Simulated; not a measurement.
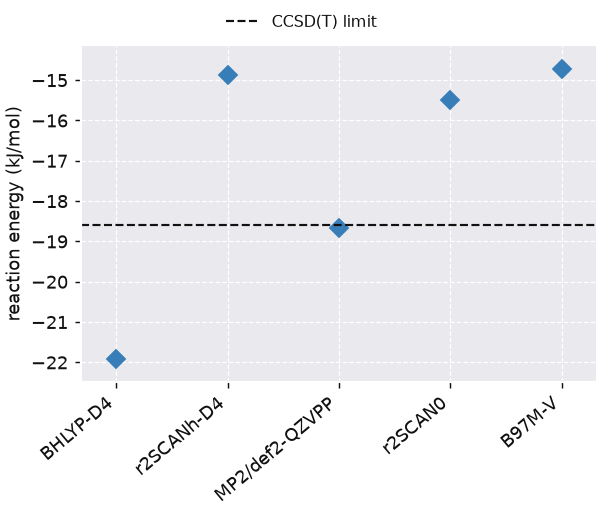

Electronic reaction energy of GaH₃O ([OH][GaH2]) + SiH₄O (O[SiH3]) → GaSiH₅O ([SiH3][O][GaH2]) + H₂O (O) (SMILES in brackets) at several levels (functionals in def2-TZVPP unless a basis is named), isolated molecules at PBE0-D4 triple-zeta geometries, minima by their frequencies, no zero-point or thermal terms. The line is frozen-core CCSD(T) at the basis limit (MP2 extrapolated from triple and quadruple zeta, plus CCSD(T) less MP2 in a smaller set). No dispersion term is added to r2SCAN0. The distance of MP2/def2-QZVPP to the limit includes basis error.

Q: Which level comes closest to the line (CCSD(T) limit), and which misses most?

A: Closest MP2/def2-QZVPP (−18.7 kJ/mol), against −18.6 kJ/mol; farthest B97M-V (−14.7 kJ/mol).

Q: What range do the values span, the line included?

A: From −21.9 kJ/mol (BHLYP-D4) to −14.7 kJ/mol (B97M-V).

Note: no scalar relativity up to krypton; outer-core shells are correlated without core-valence functions, which makes the correlated values less sure.
